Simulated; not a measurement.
# Au-Ag-Au stack of (111) layers: electron–phonon coupling and resistivity

Aim: how strongly do electrons couple to phonons in Au-Ag-Au stack of (111) layers, and what resistivity does that give?

Program: an electronic-structure code. Level of theory: DFT LDA, scalar-relativistic, plane waves, PAW; PAW set soft_1. Results are calculated unless marked as measured.

### 1. The starting structure

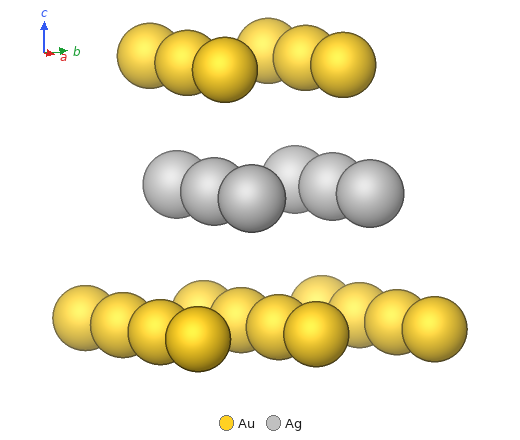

Start, viewed from the side, with the c axis up; gold yellow, silver light grey. 3×2×1 cells are drawn. Some periodic images of atoms are drawn too.

The cell holds 3 atoms: 2 Au and 1 Ag. Its edges and angles: a = 2.892 Å, b = 2.892 Å, c = 15.723 Å, α = 90.0°, β = 90.0°, γ = 120.0°. Vacuum lies along c.

### 2. Relaxation

Lattice constant and positions set the bands and the force constants, so the cell is relaxed first.

input.yaml reads:

```yaml
crystal:
  lattice:
    - [2.89207, 0.0, 0.0]
    - [-1.44603, 2.5046, 0.0]
    - [0.0, 0.0, 15.72273]
  atoms:
    - { symbol: Au, position: [0.0, 0.0, 0.34981213] }
    - { symbol: Ag, position: [0.33333333, 0.66666667, 0.5] }
    - { symbol: Au, position: [0.66666667, 0.33333333, 0.65018787] }
  periodic: [true, true, false]
kpoints:
  mp_grid: { grid: [12, 12, 1] }
hamiltonian:
  xc: lda
  pseudopotentials: { kind: paw, paw: { folder: soft_1 }, xc_functional: pbe }
scf:
  occupations: { method: gaussian, width: 0.1 }
output:
  forces: true
  stress: true
  eigenvalues: true
  write_density: true
  write_potential: true
  elf: true
  volumetric_format: npy
relax:
  adjacent_minimum: "off"
  f_tol: 0.005
  max_steps: 80
  cell: { stress_2d_tol: 0.02 }
```

Launch:

```console
$ dft run input.yaml --threads 8 --pin off --max-ram 20480MiB --backend cpu --events-out ev --progress --plain --runs-dir out
```

Numbers of over 12 decimals in the logs are rounded to 6 here.

The program printed:

```text
Warning: crystal.periodic: the lattice vector that does not repeat stood 0.000° off the slab's normal, 15.723 Å along it as the deck builds it. The run solves the slab on a vector along the normal, 33.245 Å long, with every atom where it was (on the deck's vector they left 11.00 Å outside them, and the widest stretch free of ions among them is 2.36 Å). A fractional position that the run reports is one of the run's ce [...]
crystal.periodic: the lattice vector that does not repeat stood 0.000° off the slab's normal, 15.723 Å along it as the deck builds it. The run solves the slab on a vector along the normal, 33.245 Å long, with every atom where it was (on the deck's vector they left 11.00 Å outside them, and the widest stretch free of ions among them is 2.36 Å). A fractional position that the run reports is one of the run's cell, which [...]
Engine: dft, aarch64-unknown-linux-gnu
Pseudopotentials: kind: paw
Pseudopotential: Au, paw, valence charge 19, recommended cutoff 420 eV (normal), soft_1/Au.paw
Pseudopotential: Ag, paw, valence charge 19, recommended cutoff 420 eV (normal), soft_1/Ag.paw
Functional definition: SPW92
  exchange = slater_x
  correlation = pw_c
Crystal: 3 atoms, lattice volume = 240.813 Å³
Basis set: ecut = 420 eV, 4707 PW (Γ)
Bands: 35, of which v1, the nominal top of the filled ones, is band 29 counted from 1 (28 counted from 0)
Symmetry: 12 space group operations
Space group: P-3m1 (ITA 164), of the structure as read, at distance tolerance 6.2e-5 Å
k-points: 19 of 144
Non-local potential: Au, projectors of the file, l = 0: 3, l = 1: 2, l = 2: 2, l = 3: 1
Non-local potential: Ag, projectors of the file, l = 0: 3, l = 1: 2, l = 2: 2, l = 3: 1
PAW form: soft (Blöchl's): semilocal exchange-correlation on the pseudo side does not see the compensation charge
PAW frozen core: Au, regenerated for the run's functional, and the local potential with it (the file was generated under x = pbe(κ = 0.804, μ = 0.219515), c = pbe(β = 0.066725))
PAW frozen core: Ag, regenerated for the run's functional, and the local potential with it (the file was generated under x = pbe(κ = 0.804, μ = 0.219515), c = pbe(β = 0.066725))
PAW one-centre angular grid: Au, 590 points (default); XC on 64 Gauss nodes
PAW one-centre angular grid: Ag, 590 points (default); XC on 64 Gauss nodes
Initial density: superposition of atomic densities (neutral atoms: chi_scale 0, normalization atom)
Initial wavefunctions: pseudopotential atomic-orbital guess
Functional: x = slater, c = lda
SCF iter   1: F=—  HF=-33191.067188 eV  |F-HF|=—  |Δ(HF+E_count)|=         —  Δρ=3.63e-2  dr2=3.56e0  ethr=3.10e-3  ⟨swp⟩=16.3  Hψ=4994  notcnv=0  defer=2
preconditioner: auto → LDOS  [insulator: Δε(μ)=0.138 eV  Ē_g=8.639 eV  σ=0.100 eV  W_gap=0.67  n_scr=22 (ndim 8)  ℏωp=13.7 eV  f_vac=0.743  D(μ)=1.32/eV (n_scr^D=10)  ε∞_Penn≈3.5  β→1.0]
SCF iter   2: F=—  HF=-33191.265968 eV  |F-HF|=—  |Δ(HF+E_count)|=   1.99e-1  Δρ=4.23e-2  dr2=3.69e0  ethr=3.10e-3  ⟨swp⟩=3.6  Hψ=1879  notcnv=0  defer=29
SCF iter   3: F=—  HF=-33190.030111 eV  |F-HF|=—  |Δ(HF+E_count)|=    1.24e0  Δρ=3.36e-3  dr2=1.70e-2  ethr=3.10e-3  ⟨swp⟩=3.0  Hψ=1693  notcnv=0  defer=30
SCF iter   4: F=—  HF=-33190.029944 eV  |F-HF|=—  |Δ(HF+E_count)|=   1.67e-4  Δρ=1.63e-3  dr2=7.31e-3  ethr=2.98e-5  ⟨swp⟩=3.3  Hψ=1744  notcnv=0  defer=29
SCF iter   5: F=—  HF=-33190.028577 eV  |F-HF|=—  |Δ(HF+E_count)|=   1.37e-3  Δρ=4.28e-4  dr2=7.81e-4  ethr=1.28e-5  ⟨swp⟩=2.6  Hψ=1081  notcnv=0  defer=29
SCF iter   6: F=—  HF=-33190.028599 eV  |F-HF|=—  |Δ(HF+E_count)|=   2.27e-5  Δρ=1.86e-4  dr2=1.96e-4  ethr=1.37e-6  ⟨swp⟩=3.4  Hψ=1442  notcnv=0  defer=29
SCF iter   7: F=—  HF=-33190.028556 eV  |F-HF|=—  |Δ(HF+E_count)|=   4.32e-5  Δρ=8.24e-5  dr2=4.85e-5  ethr=3.43e-7  ⟨swp⟩=3.2  Hψ=1256  notcnv=0  defer=29
SCF iter   8: F=—  HF=-33190.028529 eV  |F-HF|=—  |Δ(HF+E_count)|=   2.72e-5  Δρ=3.14e-5  dr2=1.08e-5  ethr=8.52e-8  ⟨swp⟩=2.5  Hψ=1080  notcnv=0  defer=29
SCF iter   9: F=—  HF=-33190.028529 eV  |F-HF|=—  |Δ(HF+E_count)|=   1.91e-7  Δρ=1.97e-5  dr2=1.80e-6  ethr=1.90e-8  ⟨swp⟩=3.0  Hψ=1208  notcnv=0  defer=29
SCF iter  10: F=—  HF=-33190.028529 eV  |F-HF|=—  |Δ(HF+E_count)|=   2.35e-7  Δρ=6.05e-6  dr2=1.06e-7  ethr=3.16e-9  ⟨swp⟩=3.0  Hψ=1246  notcnv=0  defer=29
iter 11 did not close the SCF: its close was put off until two iterations running show no level that it waits for move by more than its bar (scf_convergence_deferred on its scf_iter line)
SCF iter  11: F=-33190.028529 eV  HF=-33190.028529 eV  |F-HF|=3.51e-9  |Δ(HF+E_count)|=   2.01e-8  Δρ=1.36e-6  dr2=5.08e-9  ethr=1.75e-10  ⟨swp⟩=28.7  Hψ=7488  notcnv=0
iter 12 did not close the SCF: its close was put off until two iterations running show no level that it waits for move by more than its bar (scf_convergence_deferred on its scf_iter line)
SCF iter  12: F=-33190.028529 eV  HF=-33190.028529 eV  |F-HF|=6.98e-10  |Δ(HF+E_count)|=  7.57e-10  Δρ=7.09e-7  dr2=1.04e-9  ethr=8.91e-12  ⟨swp⟩=9.3  Hψ=4983  notcnv=0
SCF iter  13: F=-33190.028529 eV  HF=-33190.028529 eV  |F-HF|=3.42e-10  |Δ(HF+E_count)|=  3.20e-10  Δρ=1.16e-7  dr2=2.75e-11  ethr=1.82e-12  ⟨swp⟩=9.1  Hψ=4848  notcnv=0
SCF 1 converged in 13 iterations: F = -33190.028529 eV  dr2 = 2.75e-11
  greatest PAW one-centre occupation: 1.001 electrons in one spin orbital (limit 2), on the Au atom at site 2 (counted from 0), in its partial waves of l = 0
relax step   1: F+E_penalty+E_count = -33190.02852853 eV  Δ(F+E_penalty+E_count) = +0.000e0 eV  max|allowed force component| = 3.385e-1 eV/Å  Δτ_max = 0.0000 Å  P = -11.001 N/m  Ω = 240.813 Å³  fix = [c, alpha, beta]  reactions: c -0.000 N/m  (13 SCF iters, dr2 threshold 1.00e-7 eV, accepted)
Crystal: 3 atoms, lattice volume = 218.365 Å³
Basis set: ecut = 420 eV, 4269 PW (Γ)
Initial density: handed on by an earlier stage of this run
Initial wavefunctions: those handed on with the density
iter 1 solved again at ethr=2.29e-4 eV; its pass at ethr=3.10e-3 eV (dr2=1.30e-1 eV) is discarded
SCF iter   1: F=—  HF=-33190.229246 eV  |F-HF|=—  |Δ(HF+E_count)|=         —  Δρ=7.09e-3  dr2=1.32e-1  ethr=2.29e-4  ⟨swp⟩=2.5  Hψ=5366  notcnv=0
preconditioner: auto → LDOS  [insulator: Δε(μ)=0.187 eV  Ē_g=10.044 eV  σ=0.100 eV  W_gap=0.78  n_scr=22 (ndim 8)  ℏωp=14.4 eV  f_vac=0.746  D(μ)=0.74/eV (n_scr^D=8)  ε∞_Penn≈3.1  β→1.0]
SCF iter   2: F=—  HF=-33190.247167 eV  |F-HF|=—  |Δ(HF+E_count)|=   1.79e-2  Δρ=7.91e-3  dr2=2.44e-1  ethr=2.29e-4  ⟨swp⟩=3.6  Hψ=1749  notcnv=0  defer=2
[...]
SCF iter   4: F=—  HF=-33190.280948 eV  |F-HF|=—  |Δ(HF+E_count)|=   2.51e-4  Δρ=3.82e-4  dr2=2.65e-4  ethr=3.45e-6  ⟨swp⟩=3.2  Hψ=1456  notcnv=0  defer=2
SCF iter   5: F=—  HF=-33190.280839 eV  |F-HF|=—  |Δ(HF+E_count)|=   1.09e-4  Δρ=8.79e-5  dr2=1.14e-5  ethr=4.64e-7  ⟨swp⟩=3.2  Hψ=1378  notcnv=0  defer=2
SCF iter   6: F=—  HF=-33190.280836 eV  |F-HF|=—  |Δ(HF+E_count)|=   3.34e-6  Δρ=3.72e-5  dr2=1.69e-6  ethr=2.01e-8  ⟨swp⟩=3.9  Hψ=1616  notcnv=0  defer=2
SCF iter   7: F=—  HF=-33190.280836 eV  |F-HF|=—  |Δ(HF+E_count)|=   1.22e-7  Δρ=1.90e-5  dr2=6.64e-7  ethr=5.26e-10  ⟨swp⟩=25.1  Hψ=8822  notcnv=0
SCF iter   8: F=-33190.280835 eV  HF=-33190.280836 eV  |F-HF|=7.76e-8  |Δ(HF+E_count)|=   1.56e-7  Δρ=8.82e-6  dr2=9.43e-8  ethr=5.26e-10  ⟨swp⟩=15.3  Hψ=6224  notcnv=0
SCF 3 converged in 8 iterations: F = -33190.280835 eV  dr2 = 9.43e-8
relax step   3: F+E_penalty+E_count = -33190.28083542 eV  Δ(F+E_penalty+E_count) = -8.751e-2 eV  max|allowed force component| = 1.502e-1 eV/Å  Δτ_max = 0.0952 Å  P = -1.800 N/m  Ω = 222.007 Å³  energy of the carried Pulay correction = +1.171e-3 eV  fix = [c, alpha, beta]  reactions: c -0.000 N/m  (8 SCF iters, dr2 threshold 3.00e-7 eV, accepted)
[...]
relax step   4: F+E_penalty+E_count = -33190.29591060 eV  Δ(F+E_penalty+E_count) = -1.508e-2 eV  max|allowed force component| = 2.514e-2 eV/Å  Δτ_max = 0.0478 Å  P = +0.088 N/m  Ω = 218.345 Å³  energy of the carried Pulay correction = +1.410e-3 eV  fix = [c, alpha, beta]  reactions: c +0.000 N/m  (6 SCF iters, dr2 threshold 3.00e-7 eV, accepted)
[...]
relax step   5: F+E_penalty+E_count = -33190.29606741 eV  Δ(F+E_penalty+E_count) = -1.568e-4 eV  max|allowed force component| = 2.506e-3 eV/Å  Δτ_max = 0.0059 Å  P = +0.047 N/m  Ω = 218.253 Å³  energy of the carried Pulay correction = +1.416e-3 eV  fix = [c, alpha, beta]  reactions: c +0.000 N/m  (6 SCF iters, dr2 threshold 3.95e-8 eV, accepted)
[...]
relax step   6: F+E_penalty+E_count = -33190.29606740 eV  Δ(F+E_penalty+E_count) = +1.131e-8 eV  max|allowed force component| = 8.461e-5 eV/Å  Δτ_max = 0.0004 Å  P = -0.001 N/m  Ω = 218.299 Å³  energy of the carried Pulay correction = +1.413e-3 eV  fix = [c, alpha, beta]  reactions: c -0.000 N/m  (5 SCF iters, dr2 threshold 2.57e-9 eV, accepted)
Initial wavefunctions: pseudopotential atomic-orbital guess (no wavefunctions were taken with the density)
iter 1 solved again at ethr=7.61e-7 eV; its pass at ethr=3.10e-3 eV (dr2=4.34e-4 eV) is discarded
SCF iter   1: F=—  HF=-33190.294568 eV  |F-HF|=—  |Δ(HF+E_count)|=         —  Δρ=9.81e-5  dr2=2.84e-6  ethr=7.61e-7  ⟨swp⟩=5.7  Hψ=8122  notcnv=0
SCF iter   2: F=—  HF=-33190.294544 eV  |F-HF|=—  |Δ(HF+E_count)|=   2.39e-5  Δρ=4.00e-5  dr2=2.76e-6  ethr=4.99e-9  ⟨swp⟩=4.1  Hψ=1853  notcnv=0
SCF iter   3: F=—  HF=-33190.294543 eV  |F-HF|=—  |Δ(HF+E_count)|=   6.01e-7  Δρ=2.39e-5  dr2=1.05e-6  ethr=4.84e-9  ⟨swp⟩=3.0  Hψ=1393  notcnv=0
SCF iter   4: F=—  HF=-33190.294543 eV  |F-HF|=—  |Δ(HF+E_count)|=   2.97e-7  Δρ=8.31e-6  dr2=1.22e-7  ethr=1.85e-9  ⟨swp⟩=3.4  Hψ=1369  notcnv=0
SCF iter   5: F=—  HF=-33190.294543 eV  |F-HF|=—  |Δ(HF+E_count)|=   3.09e-8  Δρ=1.39e-6  dr2=3.03e-9  ethr=2.14e-10  ⟨swp⟩=3.2  Hψ=1434  notcnv=0
SCF iter   6: F=—  HF=-33190.294543 eV  |F-HF|=—  |Δ(HF+E_count)|=  7.13e-10  Δρ=2.93e-7  dr2=1.52e-10  ethr=5.32e-12  ⟨swp⟩=3.3  Hψ=1574  notcnv=0
SCF iter   7: F=—  HF=-33190.294543 eV  |F-HF|=—  |Δ(HF+E_count)|=  2.91e-11  Δρ=6.30e-8  dr2=9.57e-12  ethr=1.00e-12  ⟨swp⟩=2.5  Hψ=1038  notcnv=0
SCF iter   8: F=-33190.294543 eV  HF=-33190.294543 eV  |F-HF|=5.82e-11  |Δ(HF+E_count)|=    0.00e0  Δρ=1.28e-8  dr2=1.97e-13  ethr=1.00e-12  ⟨swp⟩=14.9  Hψ=5096  notcnv=0
SCF 7 converged in 8 iterations: F = -33190.294543 eV  dr2 = 1.97e-13
relax step   7: F+E_penalty+E_count = -33190.29454306 eV  Δ(F+E_penalty+E_count) = +1.524e-3 eV  max|allowed force component| = 1.147e-4 eV/Å  Δτ_max = 0.0000 Å  P = +0.001 N/m  Ω = 218.299 Å³  fix = [c, alpha, beta]  reactions: c +0.000 N/m  stress off target by 5.66e-4 N/m on what of the cell is left free  SCF on the basis re-selected at this cell (its energy is not comparable with the rows above)  (8 SCF iters)
basis re-selected at this cell: Δ(F+E_penalty+E_count) = +1.524e-3 eV, ΔP = +0.002 N/m vs the last step (what re-selecting the basis moved, of the pressure what is left beyond the Pulay correction that the steps carried, after the strain that the cell walked since its last selection, with what the two solves' SCF thresholds leave and, on support functions, any second-order correction that the steps lacked; it is no m [...]
WARN: The output density's exchange-correlation potential varies sharply where the density is thin. Do not read a vacuum level from v_tot or v_xc, or from such a field of the output density. On a cell that repeats whose density bears no net charge and no dipole along the vacuum's axis use v_es (v_loc + v_h of the components); under efield.dipole_correction with no amplitude use v_es + v_field, which holds any externa [...]
SCF converged after 8 iterations
Free energy (F): -33190.294543 eV
Harris-Foulkes:  -33190.294543 eV  (|F-HF|=5.82e-11)
Internal energy: -33190.292349 eV  (E = F + TS)
E sigma→0 (E₀):  -33190.293446 eV
Entropy (-TS):   -0.002194 eV (-0.731 meV/atom)
Fermi energy:    -5.475724 eV
--- Per-component energies (eV) ---
  E_band       = -2076.941005
  E_kinetic    = 1625.769164
  E_local      = -273796.906078  (includes V_loc(G=0)·N_el)
  E_nonlocal   = 248.979065
  E_hartree    = 135937.674251
  E_xc         = -586.604503
  E_vxc        = -723.982898  (∫ρ·V_xc dr)
  E_paw        = -22719.386890  (= ΣΔE_a)
  E_vpaw       = -1306.152173  (= ΣTr[D̂ρ^β])
  E_aug_tail   = 0.003324  (compensation charges beyond the density's cutoff)
  E_ewald      = 126098.409018
  E_core_change = 1.770300  (= ΣΔE_core)
  E_smearing   = -0.002194  (= −TS)
  E_closure    = 0.000000  (closes the sum)
  Σ components = -33190.294543   (vs F -33190.294543, Δ=0.00e0)
--- Forces (eV/Å), atoms counted from 1 ---
  atom   1  Au     0.00000000    -0.00000000    -0.00011471
  atom   2  Ag     0.00000000     0.00000000     0.00000000
  atom   3  Au    -0.00000000     0.00000000     0.00011471
  max |Σ_I F_I| component: 2.31e-18 eV/Å
--- 2D stress c σ (N/m, compression-positive) ---
        0.000566       0.000000      -0.000000
        0.000000       0.000566      -0.000000
       -0.000000      -0.000000       0.000000
  P = ½ c Tr σ = 0.0006 N/m
--- Band table (eV; the first three rows and the last of 19) ---
  k-point 0: bands = [... 25 lower, -7.9237, -7.9237, -7.7408, -7.7408, -7.4110, -5.6980, -0.7512 (-0.7525°), -0.1661 (-0.1971°?), ... 2 higher]
  k-point 1: bands = [... 25 lower, -8.3985, -8.1768, -7.9545, -7.7639, -6.8898, -5.0599, -0.6124 (-0.6135°), 0.0228 (-0.0090°?), ... 2 higher]
  k-point 2: bands = [... 25 lower, -8.9297, -8.5537, -8.0449, -7.8199, -6.1874, -3.7997, -0.1899 (-0.1906°), 0.5870 (0.5532°?), ... 2 higher]
  k-point 18: bands = [... 25 lower, -8.1112, -8.1112, -1.8948, -1.8948, -0.5545, 0.2329, 0.2329, 0.5399, ... 2 higher]
  ° read free of the cell's end (the report's vacuum.weakly_bound_levels)
  °? not known for the slab's own: over its row's bound_up_to_ev there, or no deeper under its free states than its continued_xc_part_ev in size
--- Relaxed structure (6 steps of the walk, 6 accepted, 1 SCFs on fresh bases) ---
  F+E_penalty+E_count = -33190.29454306 eV   max|allowed force component| = 1.147e-4 eV/Å   (the final SCF, on the basis selected at the relaxed cell)
  cell:  # Å, volume = 218.2986 Å³
    - [2.753557, -2.748496241434633e-6, 0]
    - [-1.376776, 2.384652, 0]
    - [0, 0, 33.245453]
  atoms:
    - { symbol: Au, position: [3.7385927736255892e-19, -3.738579846584039e-19, 0.163914] }
    - { symbol: Ag, position: [0.333333, 0.666667, 0.236464] }
    - { symbol: Au, position: [0.666667, 0.333333, 0.309015] }
```

The job ended after 12 s (8 threads of Arm Neoverse V2, shared host; peak memory 0.73 GiB).

Step by step:

| step | energy less that of the first step (eV) | largest force component (eV/Å) | volume (Å³) |
| --- | --- | --- | --- |
| 1 | 0.0000 | 0.3385 | 240.81 |
| 2 | -0.1648 | 0.7382 | 218.36 |
| 3 | -0.2523 | 0.1502 | 222.01 |
| 4 | -0.2674 | 0.0251 | 218.35 |
| 5 | -0.2675 | 0.0025 | 218.25 |
| 6 | -0.2675 | 0.0001 | 218.30 |
| 7* | -0.2660 | 0.0001 | 218.30 |

Relaxation steps marked * repeat the geometry before them on a plane-wave basis chosen anew for their cell, so energy and pressure can jump there.

Forces are held to the 12 operations that the run works with; a distortion that breaks them can't arise in this run.

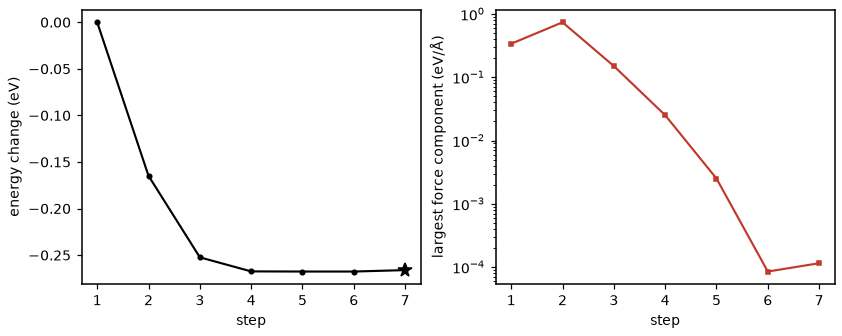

Energy and largest force along the relaxation. Stars mark steps on a basis chosen anew.

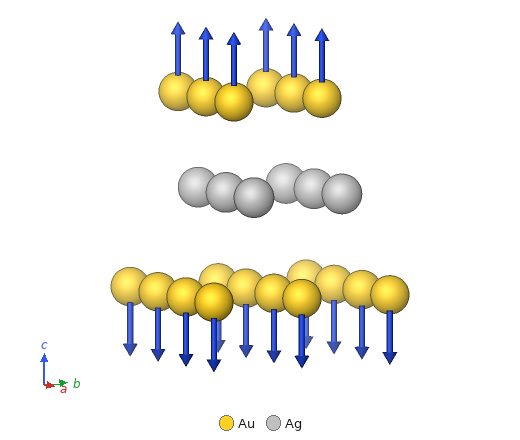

Displacements in the relaxation, exaggerated, measured against the changing cell; the longest in the cell stands for 0.05 Å. 3×2×1 cells are drawn. Some periodic images of atoms are drawn too.

| cell as run | before | after | change |
| --- | --- | --- | --- |
| a (Å) | 2.892 | 2.754 | -4.8 % |
| b (Å) | 2.892 | 2.754 | -4.8 % |

The atoms that moved most (Å, along periodic axes as changes of fractional coordinates times the final cell, across vacuum about the mean position):

| atom | dx | dy | dz | length |
| --- | --- | --- | --- | --- |
| Au3 | 0.000 | 0.000 | 0.051 | 0.051 |
| Au1 | 0.000 | 0.000 | -0.051 | 0.051 |

The relaxed structure:

```xyz
3
Lattice="2.7536 0.0000 0.0000 -1.3768 2.3847 0.0000 0.0000 0.0000 33.2455" Properties=species:S:1:pos:R:3
Au    0.0000    0.0000    5.4494
Ag    0.0000    1.5898    7.8614
Au    1.3768    0.7949   10.2733
```

Numbers from this step:

```yaml
metallic_on_mesh: yes
gap_on_the_k_mesh: 0 eV
```

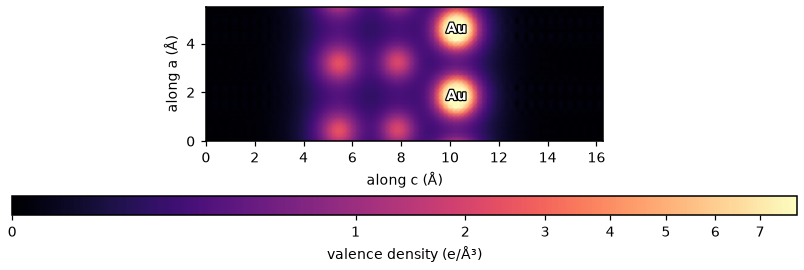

Valence density in the ca plane at fractional y = 0.333, with atoms of Au within 0.2 Å of it. It is the smooth field of the valence electrons, not physical close to the nuclei. The colour scale is stretched toward low values. The far vacuum is left out of the map.

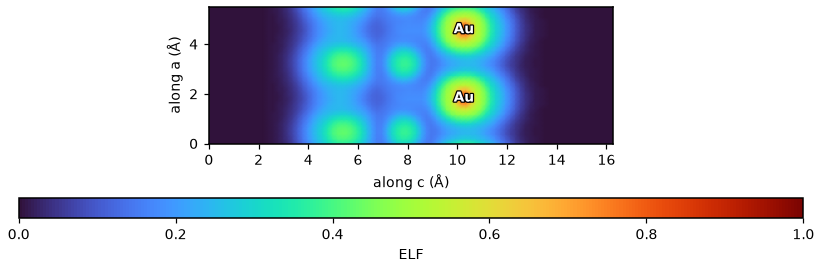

ELF in the ca plane at fractional y = 0.333, with atoms of Au within 0.2 Å of it. It is the smooth field of the valence electrons, not physical close to the nuclei. The far vacuum is left out of the map.

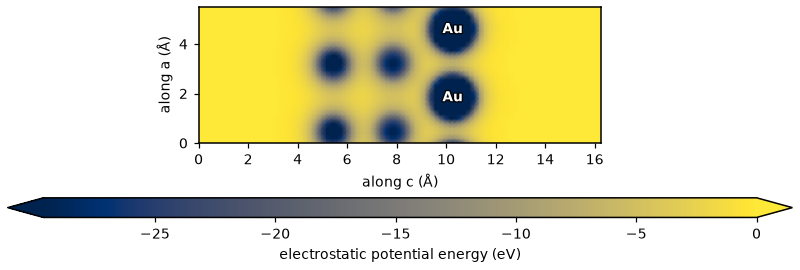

Electrostatic potential energy in the ca plane at fractional y = 0.333, with atoms of Au within 0.2 Å of it. With pseudopotentials it is smooth inside the atoms' cores, unlike the true potential. The far vacuum is left out of the map.

The relaxation ends with a largest force component of 1.2e-4 eV/Å.

(Continued in part 2 of 4.)

[Logs are printed without paths, hosts, clocks, repeated set-up lines and the standing remarks that a program may print on its own settings, such as how far it seeks lower states.]

[Hosts, paths, dates, database ids (printed as entryN), source tags and the programs' standing remarks are cut or masked in the printed files.]
